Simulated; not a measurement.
## Run report: BNH$_{2}$Cl$_{2}$, molecular dynamics (part 1 of 2)

System: BNH$_{2}$Cl$_{2}$.
Method: RKS BHLYP-D4/def2-SVP.

It belongs to a series of runs on one base structure; here: dynamics from the last frame of an earlier run.

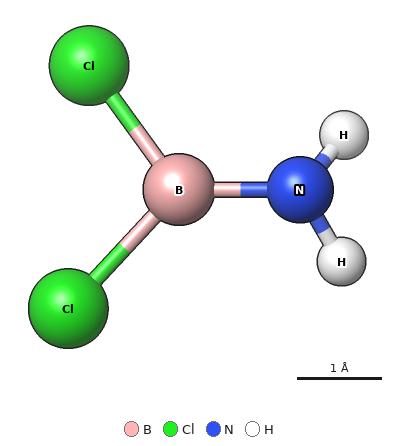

The structure as given in the input (ball-and-stick view, seen on its broad side).

## The input
```yaml
crystal:
  periodic: [false, false, false]
  atoms:
    - { symbol: B, position_ang: [-0.284445, -0.078854, -0.087391] }
    - { symbol: Cl, position_ang: [0.101582, -0.294811, 1.710158] }
    - { symbol: Cl, position_ang: [1.486772, 0.353739, -0.779553] }
    - { symbol: "N", position_ang: [-1.548791, -0.390796, -0.733315] }
    - { symbol: H, position_ang: [-2.099867, -1.18001, -0.39797] }
    - { symbol: H, position_ang: [-1.534866, -0.64009, -1.731463] }
basis:
  gaussian: { orbitals: def2-SVP }
hamiltonian:
  xc: { name: BHLYP }
  dispersion: d4
md:
  timestep: 0.25
  n_steps: 100
  ensemble: nvt_langevin
  temperature: 300.0
  initial_velocities: maxwell_boltzmann
  seed: 234407
  friction: 0.02
```

Hardware: 1 thread of Intel Xeon (Sapphire Rapids), 32 GiB of memory available, shared host.

Launched with:
```bash
dft run input.yaml --threads 1 --pin off --max-ram 2048MiB --backend cpu --events-out ev --progress --plain --runs-dir out
```

## The program's output
```
Engine: dft, x86_64-unknown-linux-gnu
Functional definition: BHLYP
  parameter a = 0.5
  exchange = (1 - a)*b88_x + a*exact_x
  correlation = lyp_c
780 factors; integrals over basis functions are off by at most 4.4e-4 eV
mean field evaluation 1: about -27232.9454 eV, gradient 3.9e1 eV
mean field evaluation 2: about -27232.4634 eV, gradient 4.1e1 eV
mean field evaluation 4: about -27236.0247 eV, gradient 7.0e-1 eV
mean field evaluation 8: about -27236.1113 eV, gradient 1.2e-1 eV
mean field evaluation 16: about -27236.1113 eV, gradient 4.7e-5 eV
mean field -27236.11130111 eV, -1000.9086290164 hartree, gradient 4.7e-5 eV, S^2 0.000000; 0 other end points of the search recorded, 0 dependent functions left out
the calculation of the forces begins
reference -27236.11144231 eV, -1000.9086342053 hartree; 24, 24 occupied and 50, 50 virtual orbitals, 780 factors
md step     0: t =     0.00 fs  T =   250.0 K  F+E_penalty+E_count = -27236.28080275 eV  E_kin = 0.193890 eV  (26 SCF iters)
these checks for a lower state are left out or cut short: starts, cluster_reference, orbital_swaps, neighbouring_geometries, increment
780 factors; integrals over basis functions are off by at most 4.6e-4 eV
mean field -27236.11001153 eV, -1000.9085816252 hartree, gradient 2.1e-5 eV, S^2 0.000000; 0 other end points of the search recorded, 0 dependent functions left out
the calculation of the forces begins
reference -27236.11015269 eV, -1000.9085868128 hartree; 24, 24 occupied and 50, 50 virtual orbitals, 780 factors
md step     1: t =     0.25 fs  T =   263.3 K  F+E_penalty+E_count = -27236.27953739 eV  E_kin = 0.204209 eV  (24 SCF iters)
[... from here on the SCF iterations and repeated set-up lines of each step are left out, up to the last step ...]
md step     2: t =     0.50 fs  T =   255.3 K  F+E_penalty+E_count = -27236.27826907 eV  E_kin = 0.198026 eV  (24 SCF iters)
md step     3: t =     0.75 fs  T =   246.7 K  F+E_penalty+E_count = -27236.27745884 eV  E_kin = 0.191364 eV  (24 SCF iters)
md step     4: t =     1.00 fs  T =   234.1 K  F+E_penalty+E_count = -27236.27766850 eV  E_kin = 0.181591 eV  (25 SCF iters)
md step     5: t =     1.25 fs  T =   237.8 K  F+E_penalty+E_count = -27236.27835412 eV  E_kin = 0.184447 eV  (25 SCF iters)
md step     6: t =     1.50 fs  T =   227.2 K  F+E_penalty+E_count = -27236.27951525 eV  E_kin = 0.176221 eV  (25 SCF iters)
md step     7: t =     1.75 fs  T =   254.3 K  F+E_penalty+E_count = -27236.28283475 eV  E_kin = 0.197243 eV  (25 SCF iters)
md step     8: t =     2.00 fs  T =   252.0 K  F+E_penalty+E_count = -27236.28882211 eV  E_kin = 0.195445 eV  (25 SCF iters)
md step     9: t =     2.25 fs  T =   251.4 K  F+E_penalty+E_count = -27236.29782538 eV  E_kin = 0.194965 eV  (25 SCF iters)
md step    10: t =     2.50 fs  T =   247.6 K  F+E_penalty+E_count = -27236.30990028 eV  E_kin = 0.192008 eV  (25 SCF iters)
md step    11: t =     2.75 fs  T =   258.7 K  F+E_penalty+E_count = -27236.32514554 eV  E_kin = 0.200643 eV  (25 SCF iters)
md step    12: t =     3.00 fs  T =   305.8 K  F+E_penalty+E_count = -27236.34405060 eV  E_kin = 0.237174 eV  (24 SCF iters)
md step    13: t =     3.25 fs  T =   315.3 K  F+E_penalty+E_count = -27236.36589962 eV  E_kin = 0.244497 eV  (24 SCF iters)
md step    14: t =     3.50 fs  T =   333.7 K  F+E_penalty+E_count = -27236.39006162 eV  E_kin = 0.258831 eV  (24 SCF iters)
md step    15: t =     3.75 fs  T =   376.9 K  F+E_penalty+E_count = -27236.41704689 eV  E_kin = 0.292302 eV  (24 SCF iters)
md step    16: t =     4.00 fs  T =   412.6 K  F+E_penalty+E_count = -27236.44553394 eV  E_kin = 0.319989 eV  (24 SCF iters)
md step    17: t =     4.25 fs  T =   451.3 K  F+E_penalty+E_count = -27236.47402899 eV  E_kin = 0.349996 eV  (24 SCF iters)
md step    18: t =     4.50 fs  T =   471.2 K  F+E_penalty+E_count = -27236.50139438 eV  E_kin = 0.365460 eV  (24 SCF iters)
md step    19: t =     4.75 fs  T =   491.9 K  F+E_penalty+E_count = -27236.52669257 eV  E_kin = 0.381533 eV  (24 SCF iters)
md step    20: t =     5.00 fs  T =   531.7 K  F+E_penalty+E_count = -27236.54991323 eV  E_kin = 0.412364 eV  (24 SCF iters)
md step    21: t =     5.25 fs  T =   560.9 K  F+E_penalty+E_count = -27236.57104230 eV  E_kin = 0.435013 eV  (27 SCF iters)
md step    22: t =     5.50 fs  T =   603.4 K  F+E_penalty+E_count = -27236.59077348 eV  E_kin = 0.467982 eV  (24 SCF iters)
md step    23: t =     5.75 fs  T =   636.6 K  F+E_penalty+E_count = -27236.60938250 eV  E_kin = 0.493748 eV  (25 SCF iters)
md step    24: t =     6.00 fs  T =   679.3 K  F+E_penalty+E_count = -27236.62676000 eV  E_kin = 0.526844 eV  (25 SCF iters)
md step    25: t =     6.25 fs  T =   696.3 K  F+E_penalty+E_count = -27236.64349455 eV  E_kin = 0.539987 eV  (25 SCF iters)
md step    26: t =     6.50 fs  T =   732.1 K  F+E_penalty+E_count = -27236.65980586 eV  E_kin = 0.567786 eV  (25 SCF iters)
md step    27: t =     6.75 fs  T =   773.4 K  F+E_penalty+E_count = -27236.67514423 eV  E_kin = 0.599838 eV  (25 SCF iters)
md step    28: t =     7.00 fs  T =   762.6 K  F+E_penalty+E_count = -27236.68949089 eV  E_kin = 0.591451 eV  (25 SCF iters)
md step    29: t =     7.25 fs  T =   813.5 K  F+E_penalty+E_count = -27236.70519833 eV  E_kin = 0.630914 eV  (25 SCF iters)
md step    30: t =     7.50 fs  T =   837.7 K  F+E_penalty+E_count = -27236.72347227 eV  E_kin = 0.649712 eV  (25 SCF iters)
md step    31: t =     7.75 fs  T =   838.6 K  F+E_penalty+E_count = -27236.74293603 eV  E_kin = 0.650347 eV  (25 SCF iters)
md step    32: t =     8.00 fs  T =   867.6 K  F+E_penalty+E_count = -27236.76240923 eV  E_kin = 0.672841 eV  (25 SCF iters)
md step    33: t =     8.25 fs  T =   890.9 K  F+E_penalty+E_count = -27236.78174254 eV  E_kin = 0.690937 eV  (25 SCF iters)
md step    34: t =     8.50 fs  T =   857.3 K  F+E_penalty+E_count = -27236.80120111 eV  E_kin = 0.664916 eV  (24 SCF iters)
md step    35: t =     8.75 fs  T =   892.9 K  F+E_penalty+E_count = -27236.81985634 eV  E_kin = 0.692511 eV  (25 SCF iters)
md step    36: t =     9.00 fs  T =   884.1 K  F+E_penalty+E_count = -27236.83716218 eV  E_kin = 0.685643 eV  (25 SCF iters)
md step    37: t =     9.25 fs  T =   878.0 K  F+E_penalty+E_count = -27236.85350564 eV  E_kin = 0.680957 eV  (25 SCF iters)
md step    38: t =     9.50 fs  T =   909.5 K  F+E_penalty+E_count = -27236.86878752 eV  E_kin = 0.705341 eV  (25 SCF iters)
md step    39: t =     9.75 fs  T =   922.9 K  F+E_penalty+E_count = -27236.88222905 eV  E_kin = 0.715733 eV  (24 SCF iters)
md step    40: t =    10.00 fs  T =   850.3 K  F+E_penalty+E_count = -27236.89440228 eV  E_kin = 0.659473 eV  (25 SCF iters)
md step    41: t =    10.25 fs  T =   857.1 K  F+E_penalty+E_count = -27236.90618372 eV  E_kin = 0.664722 eV  (25 SCF iters)
md step    42: t =    10.50 fs  T =   877.6 K  F+E_penalty+E_count = -27236.91714532 eV  E_kin = 0.680640 eV  (25 SCF iters)
md step    43: t =    10.75 fs  T =   871.7 K  F+E_penalty+E_count = -27236.92723435 eV  E_kin = 0.676037 eV  (27 SCF iters)
md step    44: t =    11.00 fs  T =   902.2 K  F+E_penalty+E_count = -27236.93720517 eV  E_kin = 0.699737 eV  (25 SCF iters)
md step    45: t =    11.25 fs  T =   876.8 K  F+E_penalty+E_count = -27236.94860128 eV  E_kin = 0.679992 eV  (25 SCF iters)
md step    46: t =    11.50 fs  T =   900.6 K  F+E_penalty+E_count = -27236.96206929 eV  E_kin = 0.698454 eV  (25 SCF iters)
md step    47: t =    11.75 fs  T =   930.3 K  F+E_penalty+E_count = -27236.97830627 eV  E_kin = 0.721481 eV  (25 SCF iters)
md step    48: t =    12.00 fs  T =   971.2 K  F+E_penalty+E_count = -27236.99814401 eV  E_kin = 0.753208 eV  (25 SCF iters)
md step    49: t =    12.25 fs  T =  1027.1 K  F+E_penalty+E_count = -27237.02194934 eV  E_kin = 0.796547 eV  (25 SCF iters)
md step    50: t =    12.50 fs  T =  1029.1 K  F+E_penalty+E_count = -27237.04972151 eV  E_kin = 0.798101 eV  (25 SCF iters)
md step    51: t =    12.75 fs  T =  1079.4 K  F+E_penalty+E_count = -27237.07907312 eV  E_kin = 0.837116 eV  (25 SCF iters, 3 dispersion substeps)
md step    52: t =    13.00 fs  T =  1118.7 K  F+E_penalty+E_count = -27237.10924188 eV  E_kin = 0.867592 eV  (25 SCF iters, 3 dispersion substeps)
md step    53: t =    13.25 fs  T =  1176.2 K  F+E_penalty+E_count = -27237.14093263 eV  E_kin = 0.912193 eV  (25 SCF iters, 3 dispersion substeps)
md step    54: t =    13.50 fs  T =  1239.3 K  F+E_penalty+E_count = -27237.17310912 eV  E_kin = 0.961169 eV  (25 SCF iters, 3 dispersion substeps)
md step    55: t =    13.75 fs  T =  1293.9 K  F+E_penalty+E_count = -27237.20332598 eV  E_kin = 1.003517 eV  (25 SCF iters, 3 dispersion substeps)
md step    56: t =    14.00 fs  T =  1303.2 K  F+E_penalty+E_count = -27237.22929229 eV  E_kin = 1.010673 eV  (24 SCF iters, 3 dispersion substeps)
md step    57: t =    14.25 fs  T =  1270.4 K  F+E_penalty+E_count = -27237.24991590 eV  E_kin = 0.985280 eV  (25 SCF iters, 3 dispersion substeps)
md step    58: t =    14.50 fs  T =  1305.5 K  F+E_penalty+E_count = -27237.26532293 eV  E_kin = 1.012493 eV  (25 SCF iters, 3 dispersion substeps)
md step    59: t =    14.75 fs  T =  1331.5 K  F+E_penalty+E_count = -27237.27608339 eV  E_kin = 1.032653 eV  (24 SCF iters, 3 dispersion substeps)
md step    60: t =    15.00 fs  T =  1389.8 K  F+E_penalty+E_count = -27237.28244880 eV  E_kin = 1.077854 eV  (25 SCF iters, 3 dispersion substeps)
md step    61: t =    15.25 fs  T =  1374.3 K  F+E_penalty+E_count = -27237.28462702 eV  E_kin = 1.065873 eV  (25 SCF iters, 3 dispersion substeps)
md step    62: t =    15.50 fs  T =  1384.8 K  F+E_penalty+E_count = -27237.28360686 eV  E_kin = 1.073958 eV  (25 SCF iters, 3 dispersion substeps)
md step    63: t =    15.75 fs  T =  1376.4 K  F+E_penalty+E_count = -27237.27974530 eV  E_kin = 1.067460 eV  (24 SCF iters, 3 dispersion substeps)
md step    64: t =    16.00 fs  T =  1360.9 K  F+E_penalty+E_count = -27237.27388344 eV  E_kin = 1.055495 eV  (24 SCF iters, 3 dispersion substeps)
md step    65: t =    16.25 fs  T =  1281.0 K  F+E_penalty+E_count = -27237.26724789 eV  E_kin = 0.993459 eV  (27 SCF iters, 3 dispersion substeps)
md step    66: t =    16.50 fs  T =  1287.4 K  F+E_penalty+E_count = -27237.26143771 eV  E_kin = 0.998454 eV  (25 SCF iters, 3 dispersion substeps)
md step    67: t =    16.75 fs  T =  1291.5 K  F+E_penalty+E_count = -27237.25721789 eV  E_kin = 1.001624 eV  (24 SCF iters, 3 dispersion substeps)
md step    68: t =    17.00 fs  T =  1306.9 K  F+E_penalty+E_count = -27237.25370539 eV  E_kin = 1.013549 eV  (24 SCF iters, 3 dispersion substeps)
md step    69: t =    17.25 fs  T =  1327.8 K  F+E_penalty+E_count = -27237.25128719 eV  E_kin = 1.029804 eV  (25 SCF iters, 3 dispersion substeps)
md step    70: t =    17.50 fs  T =  1308.1 K  F+E_penalty+E_count = -27237.25012393 eV  E_kin = 1.014531 eV  (25 SCF iters, 3 dispersion substeps)
md step    71: t =    17.75 fs  T =  1308.5 K  F+E_penalty+E_count = -27237.25001824 eV  E_kin = 1.014856 eV  (25 SCF iters, 3 dispersion substeps)
md step    72: t =    18.00 fs  T =  1326.3 K  F+E_penalty+E_count = -27237.25024982 eV  E_kin = 1.028658 eV  (24 SCF iters, 3 dispersion substeps)
md step    73: t =    18.25 fs  T =  1326.4 K  F+E_penalty+E_count = -27237.24868428 eV  E_kin = 1.028693 eV  (24 SCF iters, 3 dispersion substeps)
md step    74: t =    18.50 fs  T =  1293.2 K  F+E_penalty+E_count = -27237.24437122 eV  E_kin = 1.002950 eV  (24 SCF iters, 3 dispersion substeps)
md step    75: t =    18.75 fs  T =  1276.1 K  F+E_penalty+E_count = -27237.23648212 eV  E_kin = 0.989663 eV  (25 SCF iters, 3 dispersion substeps)
md step    76: t =    19.00 fs  T =  1246.0 K  F+E_penalty+E_count = -27237.22310675 eV  E_kin = 0.966334 eV  (25 SCF iters, 3 dispersion substeps)
md step    77: t =    19.25 fs  T =  1232.7 K  F+E_penalty+E_count = -27237.20303412 eV  E_kin = 0.956038 eV  (25 SCF iters, 3 dispersion substeps)
md step    78: t =    19.50 fs  T =  1190.9 K  F+E_penalty+E_count = -27237.17660084 eV  E_kin = 0.923615 eV  (25 SCF iters, 3 dispersion substeps)
md step    79: t =    19.75 fs  T =  1150.0 K  F+E_penalty+E_count = -27237.14469721 eV  E_kin = 0.891875 eV  (24 SCF iters, 3 dispersion substeps)
md step    80: t =    20.00 fs  T =  1143.2 K  F+E_penalty+E_count = -27237.10748525 eV  E_kin = 0.886627 eV  (25 SCF iters, 3 dispersion substeps)
md step    81: t =    20.25 fs  T =  1064.5 K  F+E_penalty+E_count = -27237.06583840 eV  E_kin = 0.825545 eV  (24 SCF iters, 3 dispersion substeps)
md step    82: t =    20.50 fs  T =   971.5 K  F+E_penalty+E_count = -27237.02366954 eV  E_kin = 0.753421 eV  (25 SCF iters, 3 dispersion substeps)
md step    83: t =    20.75 fs  T =   934.5 K  F+E_penalty+E_count = -27236.98531680 eV  E_kin = 0.724757 eV  (24 SCF iters, 3 dispersion substeps)
md step    84: t =    21.00 fs  T =   898.4 K  F+E_penalty+E_count = -27236.95356691 eV  E_kin = 0.696771 eV  (25 SCF iters, 3 dispersion substeps)
md step    85: t =    21.25 fs  T =   851.4 K  F+E_penalty+E_count = -27236.93038224 eV  E_kin = 0.660309 eV  (24 SCF iters, 3 dispersion substeps)
md step    86: t =    21.50 fs  T =   826.5 K  F+E_penalty+E_count = -27236.91519406 eV  E_kin = 0.640978 eV  (24 SCF iters, 3 dispersion substeps)
md step    87: t =    21.75 fs  T =   828.4 K  F+E_penalty+E_count = -27236.90690040 eV  E_kin = 0.642468 eV  (27 SCF iters, 3 dispersion substeps)
md step    88: t =    22.00 fs  T =   819.0 K  F+E_penalty+E_count = -27236.90555436 eV  E_kin = 0.635149 eV  (25 SCF iters, 3 dispersion substeps)
md step    89: t =    22.25 fs  T =   794.9 K  F+E_penalty+E_count = -27236.90814551 eV  E_kin = 0.616515 eV  (24 SCF iters, 3 dispersion substeps)
md step    90: t =    22.50 fs  T =   781.5 K  F+E_penalty+E_count = -27236.91161520 eV  E_kin = 0.606104 eV  (25 SCF iters, 3 dispersion substeps)
md step    91: t =    22.75 fs  T =   756.0 K  F+E_penalty+E_count = -27236.91311093 eV  E_kin = 0.586299 eV  (24 SCF iters, 3 dispersion substeps)
md step    92: t =    23.00 fs  T =   718.3 K  F+E_penalty+E_count = -27236.91157675 eV  E_kin = 0.557094 eV  (25 SCF iters, 3 dispersion substeps)
md step    93: t =    23.25 fs  T =   686.0 K  F+E_penalty+E_count = -27236.90782813 eV  E_kin = 0.532013 eV  (25 SCF iters, 3 dispersion substeps)
md step    94: t =    23.50 fs  T =   645.4 K  F+E_penalty+E_count = -27236.90088164 eV  E_kin = 0.500516 eV  (25 SCF iters, 3 dispersion substeps)
md step    95: t =    23.75 fs  T =   673.3 K  F+E_penalty+E_count = -27236.89078293 eV  E_kin = 0.522191 eV  (25 SCF iters, 3 dispersion substeps)
```

The BHLYP-D4/def2-SVP dynamics run behind this (6 atoms in its input) took 2.7 min of wall time on one thread of Intel Xeon Platinum 8488C (Sapphire Rapids). The machine was shared, so the time is rough. The program was a development build.
